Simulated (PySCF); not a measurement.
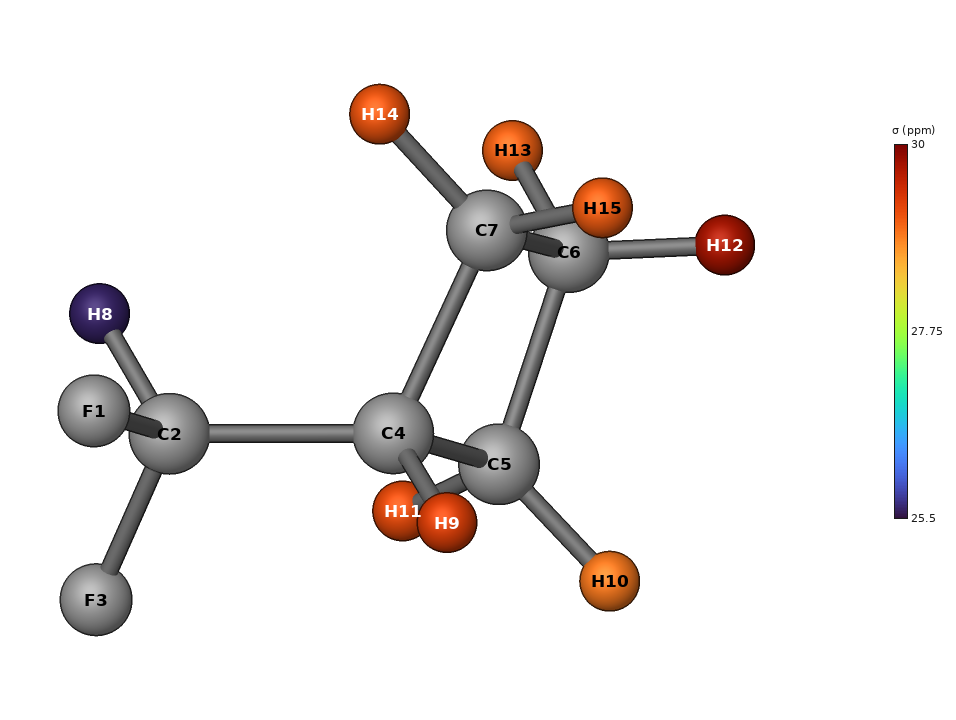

Atoms are coloured by their isotropic NMR shieldings (H only, the others grey). Geometry: a distorted geometry made from a computed GFN2-xTB structure, not a minimum. Level of theory: GIAO PBE0/pcSseg-1 NMR shielding, non-relativistic, gas phase (PySCF 2.14.0).

Which H atom is the most shielded (lowest chemical shift)?

Answer. H12 (29.73 ppm).

Which H atom is the least shielded (highest chemical shift)?

Answer. H8 (25.61 ppm).

How wide is the range of H shifts?

Answer. 4.12 ppm.

List the isotropic NMR shieldings of the H atoms.

```json
{"atom": "H8", "σ (ppm)": "25.61"}
{"atom": "H9", "σ (ppm)": "29.29"}
{"atom": "H10", "σ (ppm)": "28.90"}
{"atom": "H11", "σ (ppm)": "29.20"}
{"atom": "H12", "σ (ppm)": "29.73"}
{"atom": "H13", "σ (ppm)": "29.05"}
{"atom": "H14", "σ (ppm)": "29.12"}
{"atom": "H15", "σ (ppm)": "29.07"}
```

The PBE0/pcSseg-1 NMR shielding run behind this (15 atoms in its input) needed 25 s (wall time) on one thread of Arm Neoverse V1, with a peak memory of 0.73 GiB. The host was shared, so the time is rough.
